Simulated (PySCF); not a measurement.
**NMR shielding calculation of C6H12O2**

C6H12O2 (methyl pivalate), SMILES COC(=O)C(C)(C)C, computed with GIAO B97-2/6-31G-J NMR shielding, non-relativistic, gas phase (PySCF 2.14.0).

The run did not end well. The geometry comes from this level: GFN2-xTB.

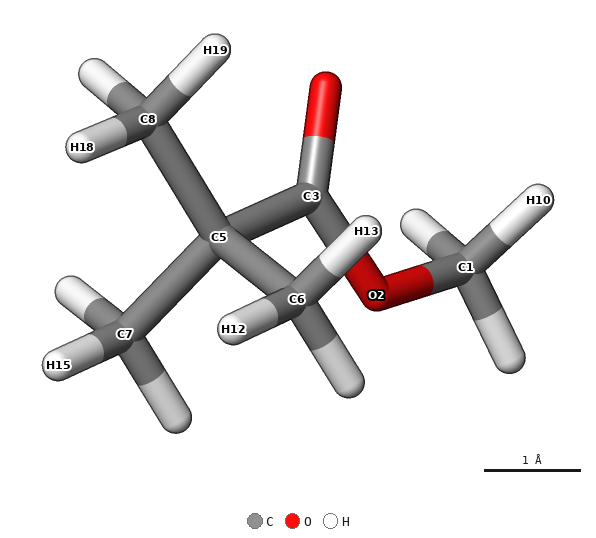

**Figure 1.** The input geometry (stick view, seen at a tilt; atoms are numbered from 1 in the order of the input). Bond lengths as drawn: C–C 1.52 to 1.53 Å, C–H 1.09 Å and C–O 1.20 to 1.42 Å.

### Input file
```
{"job": {"kind": "nmr", "xc": "B97-2", "basis": "6-31G-J", "pop": true, "scf": {"conv": 1e-15, "max_cycle": 5}}, "charge": 0, "multiplicity": 1}
C      2.850078     0.295007    -0.813648
O      1.612861     0.307266    -0.117659
C      0.548885    -0.142878    -0.797779
O      0.615900    -0.536920    -1.931825
C     -0.720274    -0.084322     0.044948
C     -0.965770     1.372754     0.450509
C     -0.514642    -0.949366     1.292570
C     -1.891834    -0.611539    -0.781357
H      3.107095    -0.723192    -1.113185
H      2.788869     0.918274    -1.708190
H      3.592337     0.689180    -0.123999
H     -1.870105     1.440070     1.051150
H     -1.089595     1.998129    -0.431051
H     -0.128804     1.751094     1.031632
H     -1.410013    -0.924666     1.909397
H     -0.316829    -1.981968     1.013294
H      0.324027    -0.580202     1.876824
H     -2.807411    -0.577426    -0.196365
H     -2.022961    -0.011117    -1.677773
H     -1.706962    -1.637499    -1.089010
```

The first line tells a small driver script what to run in PySCF; the rest is the geometry in Å.

Run as:
```bash
OMP_NUM_THREADS=1 python <driver script> task.json out
```

### Log
```
final grid: 154128 points
cycle   1  E = -385.9516951259  dE =  1.073e+00  |g| = 9.470e-01  |ddm| = 3.980e+00
cycle   2  E = -385.5324091090  dE =  4.193e-01  |g| = 1.762e+00  |ddm| = 2.668e+00
cycle   3  E = -386.1144482667  dE = -5.820e-01  |g| = 3.401e-01  |ddm| = 2.003e+00
cycle   4  E = -386.1370992851  dE = -2.265e-02  |g| = 8.567e-02  |ddm| = 3.767e-01
cycle   5  E = -386.1381678537  dE = -1.069e-03  |g| = 3.196e-02  |ddm| = 7.747e-02
SCF not converged, last energy = -386.1381678537
```

### Outcome

| quantity | value |
| --- | --- |
| outcome | not converged |
| total energy | −386.138168 hartree |
| HOMO | −7.42 eV |
| LUMO | 0.26 eV |
| dipole moment | 1.78 D |
| hardware | 1 CPU thread, shared host |
| wall time | 4.4 s |
| peak memory | 0.67 GiB |

### Diagnosis

Some settings of this run were drawn to be unusual or wrong. The run did not converge. At least one of its steps failed, so the values that rest on that step are not results.

Hardware: one thread of AMD EPYC 9R45. The machine was shared with other jobs.
